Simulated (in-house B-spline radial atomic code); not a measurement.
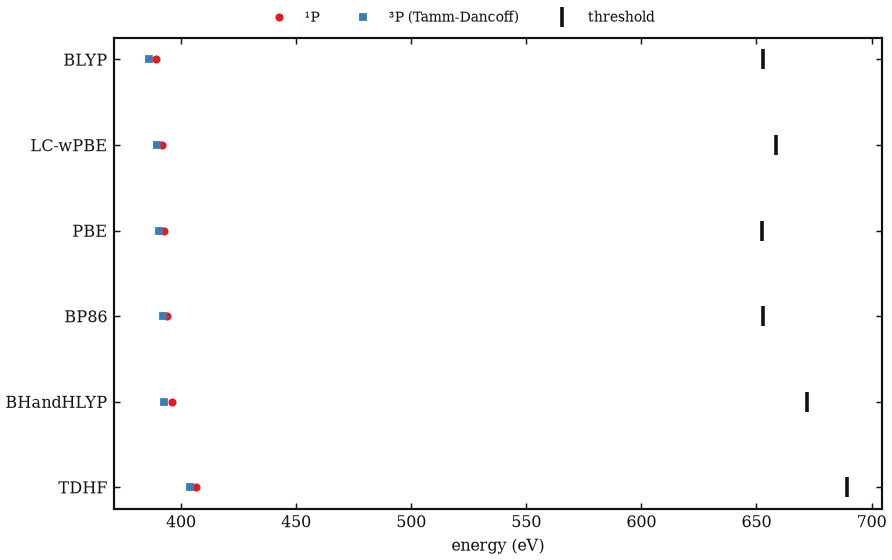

The closed-shell system Sc¹¹⁺, [He] 2s2 2p6. All runs are linear response, scalar-relativistic (spin-free X2C), without spin-orbit coupling, computed with an in-house B-spline radial code. The plot shows the lowest ¹P (full response) and ³P (Tamm-Dancoff) excitations, 2p→3s, by BHandHLYP, BLYP, BP86, LC-wPBE, PBE and TDHF, with each method's ionisation threshold.

How far do the methods spread?

Answer. The ¹P energy runs from 389.0 eV (BLYP) to 406.4 eV (TDHF), the ³P energy from 385.9 eV (BLYP) to 403.9 eV (TDHF). The gap between the two (full singlet less Tamm-Dancoff triplet) is smallest for BP86 (2.04 eV) and largest for BHandHLYP (3.24 eV). The thresholds spread from 652.6 eV to 689.4 eV.

Cost: 6 timed runs behind this took 0.4 to 0.6 s of wall time each (median 0.45 s), on one thread of Arm Neoverse N1. The hosts were shared with other jobs, which can slow a run.
